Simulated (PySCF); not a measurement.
## Electronic structure of C₇H₁₁OP in real space

```xyz
20

C     3.2913    1.0904   -0.0490
C     1.9943    0.9414   -0.2526
P     1.1709   -0.5585    0.3552
O     2.0656   -1.5004    1.0364
C    -0.3197    0.0009    1.2162
C    -1.3924   -0.0402    0.4314
C    -2.7783    0.3403    0.8287
C    -1.1653   -0.4931   -0.9899
C     0.1810   -1.2112   -1.0614
H     3.8376    0.3199    0.4728
H     3.8463    1.9538   -0.3812
H     1.3895    1.6770   -0.7630
H    -0.3188    0.3077    2.2485
H    -3.1450    1.1438    0.1902
H    -2.8148    0.6683    1.8639
H    -3.4488   -0.5097    0.7042
H    -1.9831   -1.1374   -1.3215
H    -1.1644    0.3869   -1.6400
H     0.0665   -2.2813   -0.8707
H     0.6826   -1.0878   -2.0211
```

Geometry: GFN2-xTB.

Level of theory: PySCF, PBE0/pcSseg-1, SCF density, gas phase, non-relativistic.

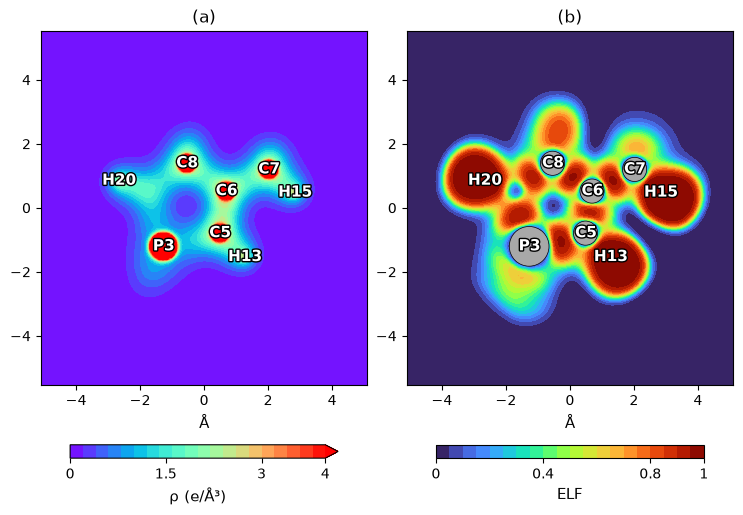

Figure 1. (a) electron density; (b) ELF on the plane of atoms C5, C6 and C7. Grey discs cover the atomic cores in the ELF map.

Q: What does the map show?

A: The section cuts through P, C and H sites. C–C (1.33 Å): ρ at the midpoint is about 2.3 e/Å³; the ELF peaks at about 0.90 between the atoms: a short, multiple covalent bond. C–P (1.81 Å): ρ at the midpoint is about 1.2 e/Å³; the ELF peaks at about 0.95 between the atoms; localised, covalent bonding. C–H (1.08 Å): ρ is about 2 e/Å³ halfway; the ELF climbs to about 1 towards the hydrogen, as it does in any bond to H (a covalent bond by its length). C–C (1.49 Å): ρ is about 1.7 e/Å³ halfway; the ELF peaks at about 0.95 between the atoms: a shared electron pair.

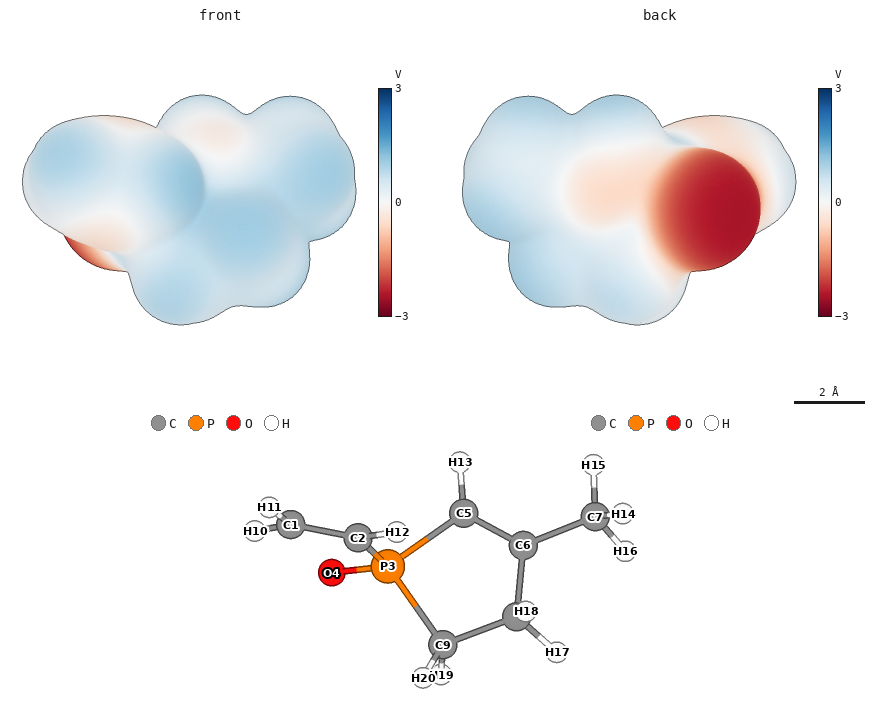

Figure 2. The electrostatic potential painted on the density surface at 0.002 e/bohr³, seen from the front and from behind; red is negative and blue positive. The bare structure is drawn below in the same view.

Q: Where is the surface potential most negative and most positive?

A: The most negative region (about −2.4 V) lies over O4, the most positive (about +1.1 V) over H12 and H18. O4 is a likely acceptor of a hydrogen bond.

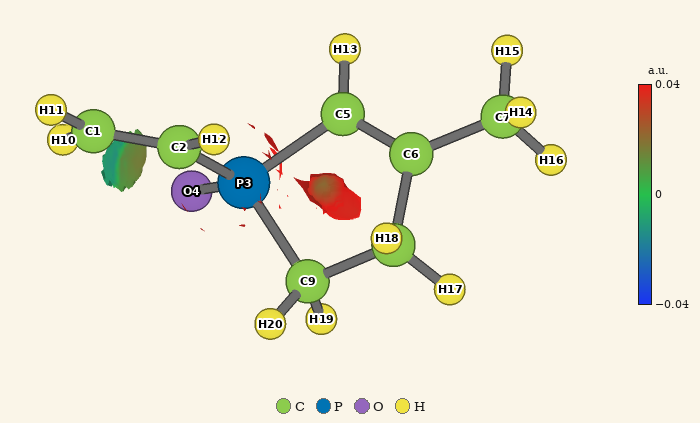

Figure 3. Non-covalent interaction (NCI) plot: the surface where the reduced density gradient is 0.6, for densities under 0.05 a.u., coloured by sign(λ₂)ρ; seen across its widest extent.

Q: Identify the weak interactions.

A: Near H10, O4 and C1: mostly steric crowding (olive to red); inside the ring or cage of P3, C5, C6, C8 and C9: steric crowding (red).

Run time: the PBE0/pcSseg-1 NMR shielding run behind this (20 atoms in its input) took 80 s of wall time on one thread of Arm Neoverse N1, with a peak memory of 1 GiB. The host was shared, so the time is rough.
